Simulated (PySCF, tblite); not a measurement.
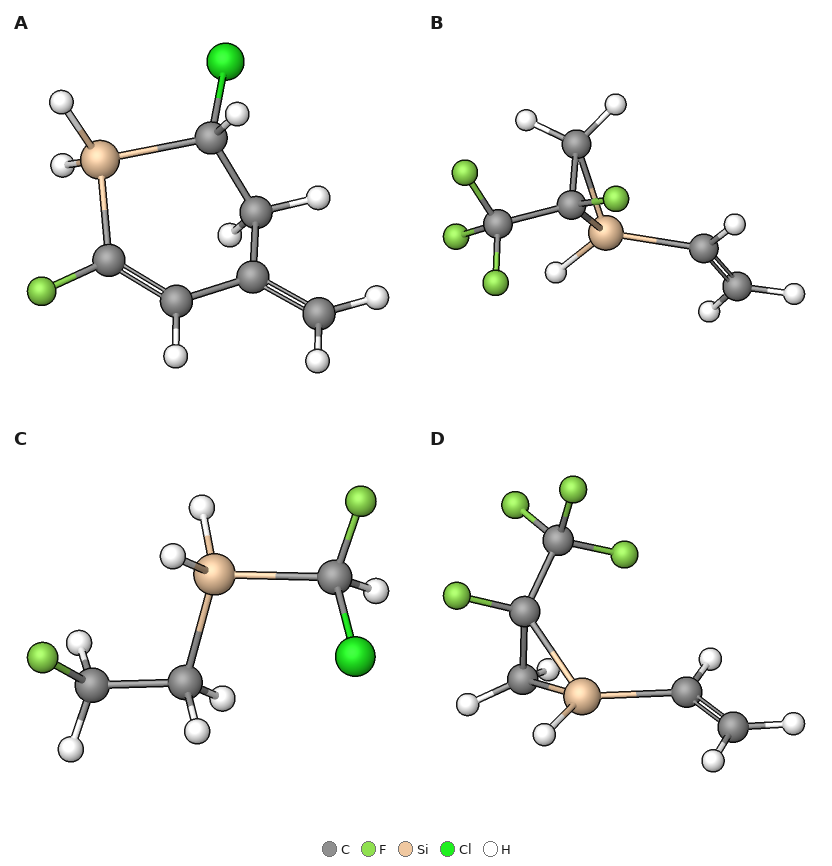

Simulated data, not a measurement (program: PySCF and tblite).

```xyz
17
charge 0, multiplicity 1
C    -2.1538   -1.2796   -0.0838
C    -1.0907   -0.4786   -0.1762
C    -1.2214    0.9324    0.1354
C    -0.1926    1.7700    0.2980
F    -0.4749    3.0711    0.5686
Si    1.6290    1.2767    0.2855
C     1.3823   -0.6193    0.2782
Cl    2.8916   -1.4153   -0.2806
C     0.2380   -1.0094   -0.6488
H    -3.1158   -0.9090    0.2264
H    -2.0978   -2.3306   -0.3089
H    -2.2313    1.3079    0.2439
H     2.2978    1.7095   -0.9409
H     2.3113    1.7168    1.4999
H     1.2015   -1.0251    1.2754
H     0.4404   -0.6086   -1.6470
H     0.1794   -2.0969   -0.7349
```

### Which panel shows the molecule in this file?

A. The file holds C6H8ClFSi, `C=C1C=C(F)[SiH2][C@H](Cl)C1`.

Wall times: PySCF (17 atoms), 72 s, on one thread of Arm Neoverse N1. The hosts were shared with other jobs, which can slow a run.
